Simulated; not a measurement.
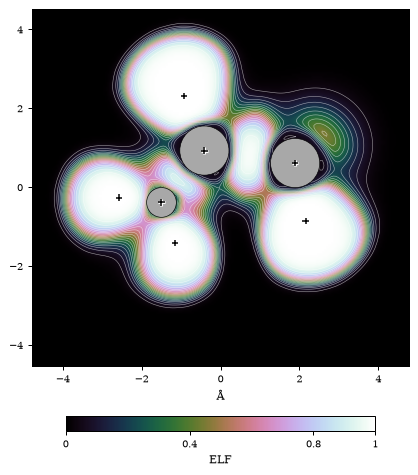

The electron localisation function on a plane through atoms (crosses mark nuclei in the plane; grey discs cover the cores).

Method: RKS PBE0-D4/def2-TZVPP.

Candidates:
A. CH₆Si₂···CH₄
B. CH₄BrClMg
C. ClFGeH₄···HF

### Which system is this?

Candidate A: CH₆Si₂···CH₄ on the plane of atoms C3, Si1 and Si6, which holds Si, C and H. C–Si (1.71 Å): the ELF peaks at about 0.90 between the atoms, as expected for localised, covalent bonding. Si–Si (2.32 Å): the ELF peaks at about 1 between the atoms: localised, covalent bonding.

Cost: 3 timed runs behind this (PBE0-D4/def2-TZVPP; inputs of 8 to 14 atoms) took 1.5 to 2.4 s of wall time each, on 4 to 8 threads of Arm Neoverse V2. The hosts were shared with other jobs. The program was a development build.
